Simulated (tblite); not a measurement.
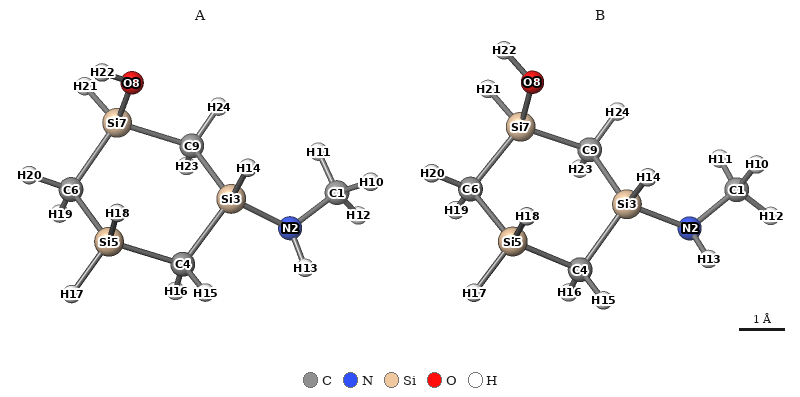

Two geometries of C4H15NOSi3, drawn at one scale. One is the start of a relaxation, the other its converged end. Style: ball-and-stick. Shown at a tilt.

Method: GFN2-xTB geometry optimisation, gas phase (tblite). 

**Which geometry has the lower energy?**

Structure A is the relaxed one. The largest move after the best rigid fit is that of H22, 0.62 Å. By element the largest moves are H 0.62 Å, C 0.23 Å, Si 0.20 Å, O 0.15 Å, N 0.02 Å. Near-neighbour distances that change, for instance: Si3–C9 1.854 → 1.897 Å, C6–Si7 1.858 → 1.899 Å, Si7–O8 1.669 → 1.632 Å, Si7–C9 1.852 → 1.889 Å. Bond angles that change, for instance: Si3–N2–H13 107.2° → 117.0°, N2–Si3–H14 104.6° → 114.1°, O8–Si7–C9 113.0° → 104.2°. Groups turn about Si7–O8 by about 45°. After 109 geometry steps the energy has fallen by 0.485 eV. Cost: 4.5 s on 1 thread of Intel(R) Xeon(R) Processor @ 2.50GHz, on a shared host.
